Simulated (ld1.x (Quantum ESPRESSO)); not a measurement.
**A TM potential for Cd, from input to tests**

Aim: build the potential from the settings below, then test how well it stands in for the atom: other configurations, scattering, ghost states and the plane-wave cutoff that it needs.

Method: ld1.x (Quantum ESPRESSO) 7.5, PBE, scalar-relativistic.

## 1. Starting point

Typed settings, in words:

```json
{
  "element": "cadmium (Cd, Z = 48)",
  "type": "norm-conserving Troullier–Martins (Kleinman–Bylander form)",
  "frozen core": "[Kr]",
  "valence charge": "12",
  "reference configuration": "4d10 5s0 5p0 (charge +2)",
  "partial waves": "5p (bound, empty): rc 3.20 bohr; 4d (bound): rc 1.54 bohr; 5s (bound, empty): rc 2.34 bohr",
  "local potential": "the s channel",
  "core correction": "Bessel-smoothed model core inside 1.05 bohr"
}
```

## 2. Generation

File Cd.in:

```
 &input
   title='Cd', zed=48., rel=1, dft='PBE', iswitch=3,
   config='[Kr] 4d10 5s0 5p0',
   nld=3, rlderiv=3.50, eminld=-4.0, emaxld=5.0, deld=0.02
 /
 &inputp
   pseudotype=2, tm=.true., lloc=0,
   nlcc=.true., new_core_ps=.true., rcore=1.05,
   file_pseudopw='Cd.UPF', file_wfcaegen='ae.wfc', file_wfcncgen='nc.wfc', file_beta='beta', file_chi='chi'
 /
3
5P  2  1   0.00   0.00  3.20  3.20  0.0
4D  3  2  10.00   0.00  1.54  1.54  0.0
5S  1  0   0.00   0.00  2.34  2.34  0.0
 &test
   configts(1)='4d10 5s0 5p0'
 /
```

On the command line:

```
ld1.x < Cd.in > Cd.out
```

Output in Cd.out (without the banner and most projector matrices):

```text
     Program LD1 v.7.5
     --------------------------- All-electron run ----------------------------

     Cd
     scalar relativistic calculation

     atomic number is 48.00
     dft =PBE   lsd =0 sic =0 latt =0  beta=0.20 tr2=1.0E-14
     Exchange-correlation= PBE
                           (   1   4   3   4   0   0   0)
     mesh =1239 r(mesh) =  99.86297 a.u. xmin = -7.00 dx = 0.01250
     1 Ry =  13.60569312 eV, c = 137.03599908

     n l     nl                  e(Ry)          e(Ha)          e(eV)
     1 0     1S 1( 2.00)     -1951.0035      -975.5017    -26544.7546
     2 0     2S 1( 2.00)      -290.8194      -145.4097     -3956.7999
     2 1     2P 1( 6.00)      -261.0868      -130.5434     -3552.2669
     3 0     3S 1( 2.00)       -55.3274       -27.6637      -752.7679
     3 1     3P 1( 6.00)       -45.5742       -22.7871      -620.0682
     4 0     4S 1( 2.00)        -9.1745        -4.5872      -124.8250
     4 1     4P 1( 6.00)        -6.3135        -3.1567       -85.8994
     3 2     3D 1(10.00)       -30.3122       -15.1561      -412.4182
     4 2     4D 1(10.00)        -2.2376        -1.1188       -30.4435
     5 0     5S 1( 0.00)        -1.5666        -0.7833       -21.3144
     5 1     5P 1( 0.00)        -1.0727        -0.5363       -14.5944

     final scf error:  7.0E-15 reached in  36 iterations

     Etot =  -11187.373385 Ry,   -5593.686692 Ha, -152211.969123 eV

     Ekin =   11641.504329 Ry,    5820.752164 Ha,  158390.735386 eV
     Encl =  -26986.257760 Ry,  -13493.128880 Ha, -367166.741622 eV
     Eh   =    4465.110537 Ry,    2232.555269 Ha,   60750.923728 eV
     Exc  =    -307.730490 Ry,    -153.865245 Ha,   -4186.886615 eV

     normalization and overlap integrals

     s(1S/1S) =  1.000000  <r> =   0.0304  <r2> =    0.0012  r(max) =   0.0196
     s(2S/2S) =  1.000000  <r> =   0.1317  <r2> =    0.0204  r(max) =   0.1112
     s(2P/2P) =  1.000000  <r> =   0.1149  <r2> =    0.0161  r(max) =   0.0888
     s(3S/3S) =  1.000000  <r> =   0.3583  <r2> =    0.1468  r(max) =   0.3259
     s(3P/3P) =  1.000000  <r> =   0.3571  <r2> =    0.1480  r(max) =   0.3178
     s(4S/4S) =  1.000000  <r> =   0.8795  <r2> =    0.8763  r(max) =   0.7916
     s(4P/4P) =  1.000000  <r> =   0.9600  <r2> =    1.0555  r(max) =   0.8427
     s(3D/3D) =  1.000000  <r> =   0.3347  <r2> =    0.1333  r(max) =   0.2668
     s(4D/4D) =  1.000000  <r> =   1.2520  <r2> =    1.8801  r(max) =   0.9790
     s(5S/5S) =  1.000000  <r> =   2.4708  <r2> =    6.8795  r(max) =   2.1518
     s(5P/5P) =  1.000000  <r> =   3.0058  <r2> =   10.2029  r(max) =   2.5956

     ------------------------ End of All-electron run ------------------------

     --------------------- Generating NC pseudopotential ---------------------

      Generating local pot.: lloc=0, matching radius rcloc =   2.3400

      Computing core charge for nlcc:

       r > 1.06 : true rho core
      Core charge pseudized with two Bessel functions
      Integrated core pseudo-charge :  12.28

      Wfc   5P  rcut= 3.170  Using Troullier-Martins method

      Wfc   4D  rcut= 1.535  Using Troullier-Martins method

     ------------------- End of pseudopotential generation -------------------

     [... the all-electron block is printed once more ...]


     Computing logarithmic derivative in   3.48187
     Computing logarithmic derivative in   3.48187
     Computing the partial wave expansion
       no projector for channel:   0
     R is outside the sphere for l=    1 j= 0.00
     R is outside the sphere for l=    2 j= 0.00

     ---------------------- Testing the pseudopotential ----------------------

     Cd
     scalar relativistic calculation

     atomic number is 48.00   valence charge is 12.00
     dft =PBE   lsd =0 sic =0 latt =0  beta=0.20 tr2=1.0E-14
     mesh =1239 r(mesh) =  99.86297 xmin = -7.00 dx = 0.01250

     n l     nl             e AE (Ry)        e PS (Ry)    De AE-PS (Ry)
     3 2     4D   1(10.00)       -2.23756       -2.23757        0.00001
     1 0     5S   1( 0.00)       -1.56658       -1.56658        0.00000
     2 1     5P   1( 0.00)       -1.07267       -1.07267        0.00000

     eps = 4.0E-15  iter =  4

     Etot =  -11187.373385 Ry,   -5593.686692 Ha, -152211.969123 eV
     Etotps =  -116.803319 Ry,     -58.401660 Ha,   -1589.190116 eV

     Ekin =      78.946724 Ry,      39.473362 Ha,    1074.124905 eV
     Encl =    -126.662588 Ry,     -63.331294 Ha,   -1723.332299 eV
     Ehrt =      71.984113 Ry,      35.992057 Ha,     979.393752 eV
     Ecxc =     -42.599637 Ry,     -21.299818 Ha,    -579.597582 eV
     (Ecc =     -24.313463 Ry,     -12.156732 Ha,    -330.801522 eV)
     Epseu=     -98.471932 Ry,     -49.235966 Ha,   -1339.778892 eV

     ---------------------- End of pseudopotential test ----------------------
```

Wall time 1.6 s (1 thread of Neoverse-V1, shared host). This counts the later configuration tests of the new file too.

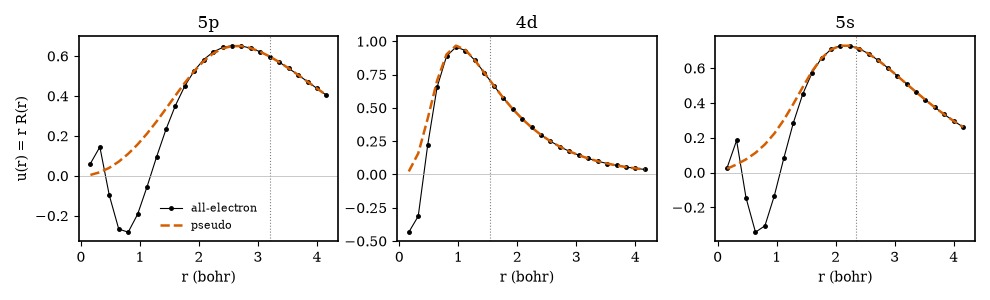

All-electron and pseudo partial waves (5p, 4d, 5s), with the matching radii dotted. The curves join 26 sampled radii, too few to resolve the innermost nodes.

## 3. Testing the new file in other configurations

File Cd.test.in:

```
 &input
   title='Cd', zed=48., rel=1, dft='PBE', iswitch=2,
   config='[Kr] 4d10 5s0 5p0'
 /
 &test
   file_pseudo='Cd.UPF', nconf=8,
   configts(1)='4d10 5s0 5p0',
   configts(2)='4d10 5s2 5p0',
   configts(3)='4d10 5s1 5p0',
   configts(4)='4d9 5s0 5p0',
   configts(5)='4d10 5s0 5p2',
   configts(6)='4d10 5s1 5p1',
   configts(7)='4d9 5s2 5p0',
   configts(8)='4d10 5s1.5 5p0'
 /
```

On the command line:

```
ld1.x < Cd.test.in > Cd.test.out
```

Cd.test.out, the pseudopotential blocks:

```text
     ---------------------- Testing the pseudopotential ----------------------

     Cd
     scalar relativistic calculation

     atomic number is 48.00   valence charge is 12.00
     dft =PBE   lsd =0 sic =0 latt =0  beta=0.20 tr2=1.0E-14
     mesh =1239 r(mesh) =  99.86297 xmin = -7.00 dx = 0.01250

     n l     nl             e AE (Ry)        e PS (Ry)    De AE-PS (Ry)
     3 2     4D   1(10.00)       -2.23756       -2.23757        0.00001
     1 0     5S   1( 0.00)       -1.56658       -1.56658        0.00000
     2 1     5P   1( 0.00)       -1.07267       -1.07267        0.00000

     eps = 3.1E-15  iter =  6

     Etot =  -11187.373385 Ry,   -5593.686692 Ha, -152211.969123 eV
     Etotps =  -116.803319 Ry,     -58.401660 Ha,   -1589.190115 eV

     Ekin =      78.946724 Ry,      39.473362 Ha,    1074.124901 eV
     Encl =    -126.662588 Ry,     -63.331294 Ha,   -1723.332299 eV
     Ehrt =      71.984113 Ry,      35.992056 Ha,     979.393750 eV
     Ecxc =     -42.599636 Ry,     -21.299818 Ha,    -579.597581 eV
     (Ecc =     -24.313463 Ry,     -12.156732 Ha,    -330.801522 eV)
     Epseu=     -98.471932 Ry,     -49.235966 Ha,   -1339.778887 eV

     ---------------------- End of pseudopotential test ----------------------

     ---------------------- Testing the pseudopotential ----------------------

     Cd
     scalar relativistic calculation

     atomic number is 48.00   valence charge is 12.00
     dft =PBE   lsd =0 sic =0 latt =0  beta=0.20 tr2=1.0E-14
     mesh =1239 r(mesh) =  99.86297 xmin = -7.00 dx = 0.01250

     n l     nl             e AE (Ry)        e PS (Ry)    De AE-PS (Ry)
     3 2     4D   1(10.00)       -0.86235       -0.86799        0.00563  !
     1 0     5S   1( 2.00)       -0.41595       -0.41473       -0.00122
     2 1     5P   1( 0.00)       -0.08698       -0.08685       -0.00014

     eps = 4.4E-15  iter = 12

     Etot =  -11189.313619 Ry,   -5594.656809 Ha, -152238.367353 eV
     Etotps =  -118.741560 Ry,     -59.370780 Ha,   -1615.561230 eV
     dEtot_ae =      -1.940234 Ry
     dEtot_ps =      -1.938241 Ry,   Delta E=      -0.001993 Ry

     Ekin =      77.741772 Ry,      38.870886 Ha,    1057.730689 eV
     Encl =    -143.958942 Ry,     -71.979471 Ha,   -1958.661182 eV
     Ehrt =      87.071844 Ry,      43.535922 Ha,    1184.672783 eV
     Ecxc =     -43.432343 Ry,     -21.716172 Ha,    -590.927136 eV
     (Ecc =     -24.313463 Ry,     -12.156732 Ha,    -330.801522 eV)
     Epseu=     -96.163891 Ry,     -48.081945 Ha,   -1308.376384 eV

     ---------------------- End of pseudopotential test ----------------------

     ---------------------- Testing the pseudopotential ----------------------

     Cd
     scalar relativistic calculation

     atomic number is 48.00   valence charge is 12.00
     dft =PBE   lsd =0 sic =0 latt =0  beta=0.20 tr2=1.0E-14
     mesh =1239 r(mesh) =  99.86297 xmin = -7.00 dx = 0.01250

     n l     nl             e AE (Ry)        e PS (Ry)    De AE-PS (Ry)
     3 2     4D   1(10.00)       -1.50745       -1.50963        0.00218
     1 0     5S   1( 1.00)       -0.95974       -0.95829       -0.00144
     2 1     5P   1( 0.00)       -0.54202       -0.54110       -0.00092

     eps = 1.5E-15  iter =  9

     Etot =  -11188.632128 Ry,   -5594.316064 Ha, -152229.095197 eV
     Etotps =  -118.061375 Ry,     -59.030688 Ha,   -1606.306841 eV
     dEtot_ae =      -1.258743 Ry
     dEtot_ps =      -1.258056 Ry,   Delta E=      -0.000687 Ry

     Ekin =      78.280885 Ry,      39.140442 Ha,    1065.065696 eV
     Encl =    -135.870014 Ry,     -67.935007 Ha,   -1848.605712 eV
     Ehrt =      79.706398 Ry,      39.853199 Ha,    1084.460796 eV
     Ecxc =     -43.035742 Ry,     -21.517871 Ha,    -585.531105 eV
     (Ecc =     -24.313463 Ry,     -12.156732 Ha,    -330.801522 eV)
     Epseu=     -97.142902 Ry,     -48.571451 Ha,   -1321.696516 eV

     ---------------------- End of pseudopotential test ----------------------

     ---------------------- Testing the pseudopotential ----------------------

     Cd
     scalar relativistic calculation

     atomic number is 48.00   valence charge is 12.00
     dft =PBE   lsd =0 sic =0 latt =0  beta=0.20 tr2=1.0E-14
     mesh =1239 r(mesh) =  99.86297 xmin = -7.00 dx = 0.01250

     n l     nl             e AE (Ry)        e PS (Ry)    De AE-PS (Ry)
     3 2     4D   1( 9.00)       -3.36791       -3.40756        0.03965  !
     1 0     5S   1( 0.00)       -2.37125       -2.37379        0.00255
     2 1     5P   1( 0.00)       -1.77919       -1.77954        0.00035

     eps = 7.5E-16  iter =  7

     Etot =  -11184.579779 Ry,   -5592.289889 Ha, -152173.960183 eV
     Etotps =  -113.990894 Ry,     -56.995447 Ha,   -1550.925127 eV
     dEtot_ae =       2.793606 Ry
     dEtot_ps =       2.812425 Ry,   Delta E=      -0.018819 Ry

     Ekin =      75.045880 Ry,      37.522940 Ha,    1021.051211 eV
     Encl =    -114.723729 Ry,     -57.361864 Ha,   -1560.895850 eV
     Ehrt =      60.626487 Ry,      30.313244 Ha,     824.865377 eV
     Ecxc =     -41.258994 Ry,     -20.629497 Ha,    -561.357215 eV
     (Ecc =     -24.313463 Ry,     -12.156732 Ha,    -330.801522 eV)
     Epseu=     -93.680538 Ry,     -46.840269 Ha,   -1274.588651 eV

     ---------------------- End of pseudopotential test ----------------------

     ---------------------- Testing the pseudopotential ----------------------

     Cd
     scalar relativistic calculation

     atomic number is 48.00   valence charge is 12.00
     dft =PBE   lsd =0 sic =0 latt =0  beta=0.20 tr2=1.0E-14
     mesh =1239 r(mesh) =  99.86297 xmin = -7.00 dx = 0.01250

     n l     nl             e AE (Ry)        e PS (Ry)    De AE-PS (Ry)
     3 2     4D   1(10.00)       -1.12300       -1.12840        0.00540  !
     1 0     5S   1( 0.00)       -0.58278       -0.58229       -0.00049
     2 1     5P   1( 2.00)       -0.20444       -0.20448        0.00003

     eps = 7.1E-15  iter =  9

     Etot =  -11188.602876 Ry,   -5594.301438 Ha, -152228.697212 eV
     Etotps =  -118.032303 Ry,     -59.016151 Ha,   -1605.911290 eV
     dEtot_ae =      -1.229492 Ry
     dEtot_ps =      -1.228984 Ry,   Delta E=      -0.000508 Ry

     Ekin =      78.854655 Ry,      39.427327 Ha,    1072.872234 eV
     Encl =    -140.439829 Ry,     -70.219914 Ha,   -1910.781211 eV
     Ehrt =      84.086256 Ry,      42.043128 Ha,    1144.051800 eV
     Ecxc =     -43.193400 Ry,     -21.596700 Ha,    -587.676140 eV
     (Ecc =     -24.313463 Ry,     -12.156732 Ha,    -330.801522 eV)
     Epseu=     -97.339986 Ry,     -48.669993 Ha,   -1324.377974 eV

     ---------------------- End of pseudopotential test ----------------------

     ---------------------- Testing the pseudopotential ----------------------

     Cd
     scalar relativistic calculation

     atomic number is 48.00   valence charge is 12.00
     dft =PBE   lsd =0 sic =0 latt =0  beta=0.20 tr2=1.0E-14
     mesh =1239 r(mesh) =  99.86297 xmin = -7.00 dx = 0.01250

     n l     nl             e AE (Ry)        e PS (Ry)    De AE-PS (Ry)
     3 2     4D   1(10.00)       -1.00419       -1.00949        0.00530  !
     1 0     5S   1( 1.00)       -0.50918       -0.50834       -0.00085
     2 1     5P   1( 1.00)       -0.15257       -0.15251       -0.00006

     eps = 7.6E-15  iter = 10

     Etot =  -11188.970706 Ry,   -5594.485353 Ha, -152233.701793 eV
     Etotps =  -118.399522 Ry,     -59.199761 Ha,   -1610.907566 eV
     dEtot_ae =      -1.597322 Ry
     dEtot_ps =      -1.596203 Ry,   Delta E=      -0.001119 Ry

     Ekin =      78.280663 Ry,      39.140332 Ha,    1065.062684 eV
     Encl =    -142.052914 Ry,     -71.026457 Ha,   -1932.728354 eV
     Ehrt =      85.430287 Ry,      42.715143 Ha,    1162.338267 eV
     Ecxc =     -43.298816 Ry,     -21.649408 Ha,    -589.110402 eV
     (Ecc =     -24.313463 Ry,     -12.156732 Ha,    -330.801522 eV)
     Epseu=     -96.758743 Ry,     -48.379371 Ha,   -1316.469761 eV

     ---------------------- End of pseudopotential test ----------------------

     ---------------------- Testing the pseudopotential ----------------------

     Cd
     scalar relativistic calculation

     atomic number is 48.00   valence charge is 12.00
     dft =PBE   lsd =0 sic =0 latt =0  beta=0.20 tr2=1.0E-14
     mesh =1239 r(mesh) =  99.86297 xmin = -7.00 dx = 0.01250

     n l     nl             e AE (Ry)        e PS (Ry)    De AE-PS (Ry)
     3 2     4D   1( 9.00)       -1.80616       -1.84282        0.03666  !
     1 0     5S   1( 2.00)       -1.07221       -1.06799       -0.00422
     2 1     5P   1( 0.00)       -0.61331       -0.60890       -0.00441

     eps = 9.0E-15  iter = 17

     Etot =  -11187.992505 Ry,   -5593.996252 Ha, -152220.392685 eV
     Etotps =  -117.400124 Ry,     -58.700062 Ha,   -1597.310055 eV
     dEtot_ae =      -0.619120 Ry
     dEtot_ps =      -0.596805 Ry,   Delta E=      -0.022316 Ry

     Ekin =      74.101392 Ry,      37.050696 Ha,    1008.200797 eV
     Encl =    -134.040422 Ry,     -67.020211 Ha,   -1823.712842 eV
     Ehrt =      76.300639 Ry,      38.150320 Ha,    1038.123082 eV
     Ecxc =     -42.302606 Ry,     -21.151303 Ha,    -575.556274 eV
     (Ecc =     -24.313463 Ry,     -12.156732 Ha,    -330.801522 eV)
     Epseu=     -91.459127 Ry,     -45.729564 Ha,   -1244.364819 eV

     ---------------------- End of pseudopotential test ----------------------

     ---------------------- Testing the pseudopotential ----------------------

     Cd
     scalar relativistic calculation

     atomic number is 48.00   valence charge is 12.00
     dft =PBE   lsd =0 sic =0 latt =0  beta=0.20 tr2=1.0E-14
     mesh =1239 r(mesh) =  99.86297 xmin = -7.00 dx = 0.01250

     n l     nl             e AE (Ry)        e PS (Ry)    De AE-PS (Ry)
     3 2     4D   1(10.00)       -1.17254       -1.17640        0.00386
     1 0     5S   1( 1.50)       -0.67852       -0.67704       -0.00148
     2 1     5P   1( 0.00)       -0.30181       -0.30116       -0.00064

     eps = 6.8E-15  iter = 11

     Etot =  -11189.040914 Ry,   -5594.520457 Ha, -152234.657016 eV
     Etotps =  -118.469488 Ry,     -59.234744 Ha,   -1611.859501 eV
     dEtot_ae =      -1.667529 Ry
     dEtot_ps =      -1.666169 Ry,   Delta E=      -0.001360 Ry

     Ekin =      77.990986 Ry,      38.995493 Ha,    1061.121424 eV
     Encl =    -140.078899 Ry,     -70.039450 Ha,   -1905.870517 eV
     Ehrt =      83.461391 Ry,      41.730695 Ha,    1135.550070 eV
     Ecxc =     -43.240566 Ry,     -21.620283 Ha,    -588.317868 eV
     (Ecc =     -24.313463 Ry,     -12.156732 Ha,    -330.801522 eV)
     Epseu=     -96.602400 Ry,     -48.301200 Ha,   -1314.342610 eV

     ---------------------- End of pseudopotential test ----------------------
```

The tests as a table, with energies relative to 4d10 5s0 5p0.

| valence configuration | charge | ΔE all-electron (eV) | error AE − PS (meV) |
| --- | --- | --- | --- |
| 4d10 5s2 5p0 | 0 | -26.398 | -27 |
| 4d10 5s1 5p0 | +1 | -17.126 | -9.3 |
| 4d9 5s0 5p0 | +3 | 38.009 | -256 |
| 4d10 5s0 5p2 | 0 | -16.728 | -6.9 |
| 4d10 5s1 5p1 | 0 | -21.733 | -15 |
| 4d9 5s2 5p0 | +1 | -8.424 | -304 |
| 4d10 5s1.5 5p0 | +0.5 | -22.688 | -19 |

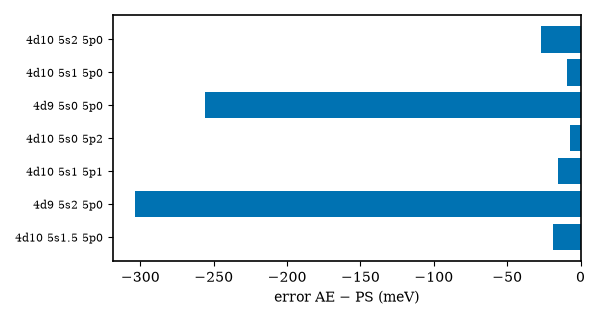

Error of the potential in each test configuration.

## 4. Scattering by logarithmic derivatives

Taken from the files of the generation run. The phase is arctan(r·u′/u) with u = r·R, unwrapped, with energies in Ry. A pole is an energy at which the radial function vanishes at the test radius. The pseudo phase is shifted by a multiple of π to meet the all-electron one at the reference energy. Levels narrower than the energy grid can be missing from the poles. The last column is the largest difference on the grid between −1 and +1 Ry.

| channel | radius (bohr) | reference (Ry) | poles AE | poles PS | window around the reference with phases within 0.05 rad (Ry) | largest difference near zero (rad) |
| --- | --- | --- | --- | --- | --- | --- |
| s | 3.48 | -1.57 | -1.18, 3.12 | -1.18, 2.64 | below 0.2 | 0.319 |
| p | 3.48 | -1.07 | -0.37, 4.09 | -0.38, 3.69 | below 0.8 | 0.041 |
| d | 3.48 | -2.24 | -2.22, 1.11 | -2.22, 1.41 | below -0.7 | 0.238 |

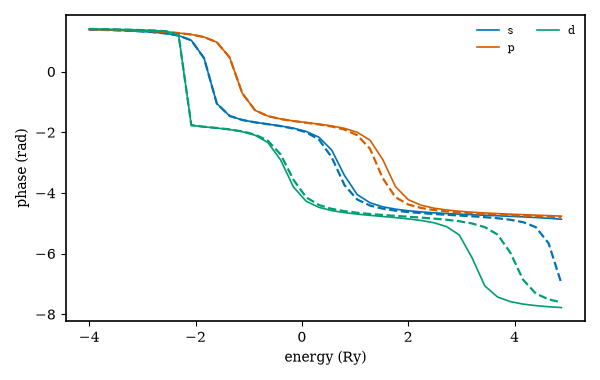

All-electron (solid) and pseudo (dashed) phases against energy.

## 5. Cutoff and ghost test in a Bessel basis

A separate test, outside the generator: the pseudo-atom's Hamiltonian at the reference potential is diagonalised in spherical Bessel functions j_l(qr) that vanish at 20 bohr, with q² up to the cutoff.

All-electron valence levels (Ry): 5p -1.0727, 4d -2.2376, 5s -1.5666. The lowest levels of each channel (Ry) by cutoff; the last column sums, over occupied levels, occupation times the distance from the level at 400 Ry. A positive value at high cutoff is not a bound level.

```csv
cutoff (Ry),p #1,d #1,s #1,f #1,Σ f·Δε (mRy)
8,-1.0714,-0.7285,-1.5581,-0.2761,15090.8
15,-1.0725,-0.8407,-1.5613,-0.2762,13968.7
25,-1.0727,-1.3949,-1.5662,-0.2762,8426.4
40,-1.0727,-2.0927,-1.5665,-0.2762,1448.9
55,-1.0727,-2.2208,-1.5666,-0.2762,167.7
80,-1.0727,-2.2373,-1.5666,-0.2762,2.8
110,-1.0727,-2.2374,-1.5666,-0.2762,1.2
120,-1.0727,-2.2375,-1.5666,-0.2762,0.7
160,-1.0727,-2.2376,-1.5666,-0.2762,0.0
400,-1.0727,-2.2376,-1.5666,-0.2762,0.0
```

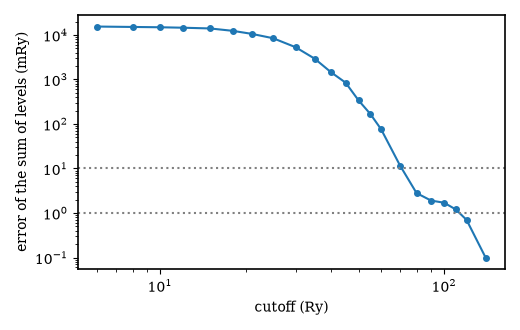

Occupation-weighted error of the valence levels against the cutoff; the dotted lines mark 10 and 1 mRy.

The sum stays within 10 mRy from 80 Ry and within 1 mRy from 120 Ry. The sum leaves out empty levels, which can need more. Ghost test: no level below the all-electron spectrum of its channel (p, d, s, f tested).

## 6. What came out

| quantity | value |
| --- | --- |
| cutoffs for 10 and 1 mRy, occupied levels | 80 Ry and 120 Ry |
| bound ghosts | none found |
| largest test error (AE − PS) | -304 meV, for 4d9 5s2 5p0 |
| largest phase difference near zero energy, channels read | 0.319 rad |

The worst unpolarised test, 4d9 5s2 5p0, is off by 304 meV on 8.4 eV; by total energies transferability rates as poor. It counts as hard, with 80 Ry needed at the looser tolerance. No bound ghost shows below the valence levels. Near zero energy the largest phase difference among the channels read is 0.32 rad, in the s channel.
